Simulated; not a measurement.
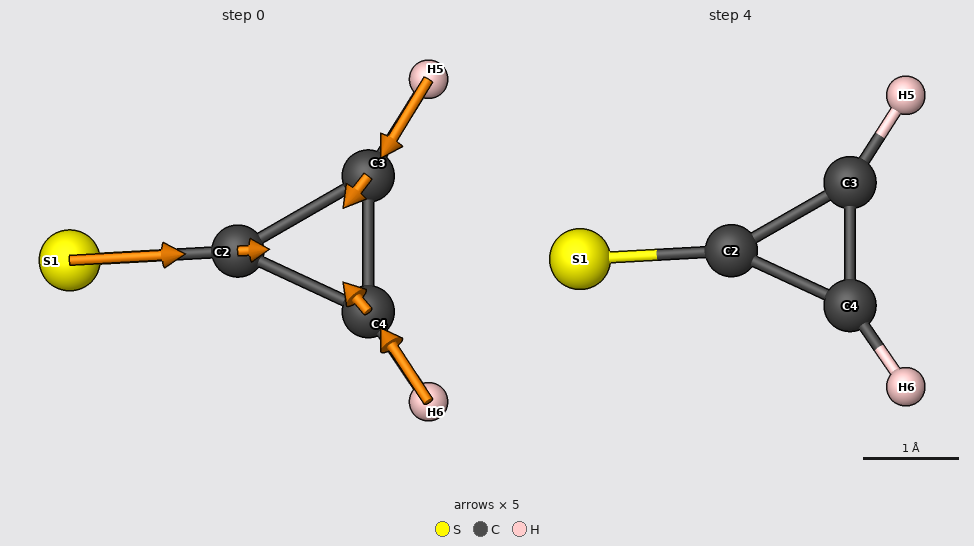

The structure of C3H2S before (left) and after (right) a relaxation, at one scale. The orange arrows give the displacements, magnified 5 times.

Style: ball-and-stick. Shown at a tilt.



Theory: RKS PBE-D4/def2-SVP.

The input:
```yaml
crystal:
  periodic: [false, false, false]
  atoms:
    - {symbol: S, position_ang: [-2.054111, 1.279738, 1.091082]}
    - {symbol: C, position_ang: [-0.656645, 0.408953, 0.348608]}
    - {symbol: C, position_ang: [0.882578, 0.036520, 0.276105]}
    - {symbol: C, position_ang: [-0.028296, -0.568584, -0.729669]}
    - {symbol: H, position_ang: [2.010366, 0.140184, 0.701336]}
    - {symbol: H, position_ang: [-0.153892, -1.296811, -1.687462]}
basis:
  gaussian: {orbitals: def2-SVP}
hamiltonian: {xc: pbe, dispersion: d4}
relax: {f_tol: 0.03, max_steps: 250}
```

Launched with:
```bash
dft run in.yaml --threads 2 --pin off --events-out ev --progress --plain --max-ram 4352MiB
```

Q: Summarise the run.

A: Over 4 geometry steps the energy falls by 41.3 kcal/mol. Largest force component: 3.7 eV/Å at the start, 0.0027 eV/Å at the end. S1 moves most after the best rigid fit: 0.25 Å. By element the largest moves are S 0.25 Å, H 0.20 Å, C 0.09 Å. Among the contacts that change: S1–C2 1.806 → 1.625 Å, C2–C3 1.585 → 1.441 Å, C3–C4 1.486 → 1.346 Å, C3–H5 1.210 → 1.099 Å.

Run time: the run behind this (6 atoms in its input) took 7 s on 2 threads of Intel Xeon Platinum 8259CL. The host was shared, so the time is rough. The program was a development build.
